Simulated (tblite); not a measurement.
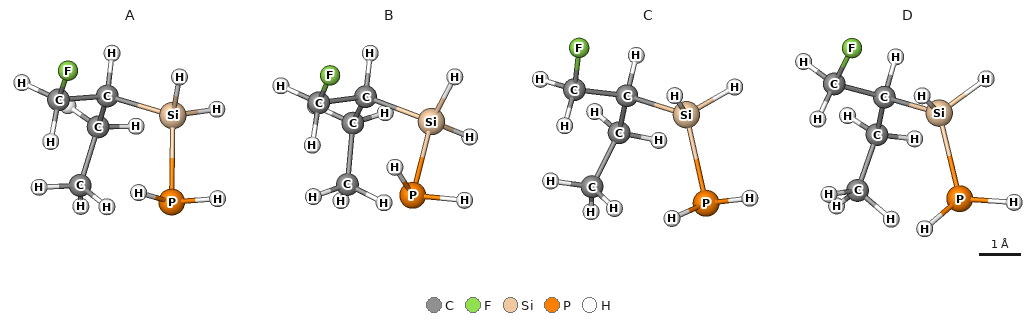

4 geometries from one relaxation of C₄H₁₂FPSi, in shuffled order. A ball-and-stick model, seen from a free direction.

Theory: GFN2-xTB geometry optimisation, gas phase (tblite 0.8.0). 

Put them in the order of the run, from the start to the converged end.

D, C, A, B. They are steps 0, 88, 142, 208, at +117.0 kJ/mol, +8.77 kJ/mol, +5.53 kJ/mol relative to the last. An H atom moves most after the best rigid fit: 1.84 Å. Largest moves by element: H 1.84 Å, P 1.06 Å, F 0.81 Å, C 0.53 Å, Si 0.44 Å. Some distances before and after: H–P 1.467 → 1.384 Å, C–Si 1.841 → 1.921 Å, P–Si 2.178 → 2.240 Å, C–C 1.476 → 1.530 Å. Bond angles that change, for instance: Si–P–H 113.7° → 95.5°, H–P–H 105.7° → 92.5°, Si–P–H 107.5° → 94.7°. Among other motions, groups turn about C–Si by about 70°, C–C by about 30°. After 208 geometry steps the energy has fallen by 117.0 kJ/mol. Cost: 2.9 s on 1 thread of Arm Neoverse N1, with other jobs on the host.
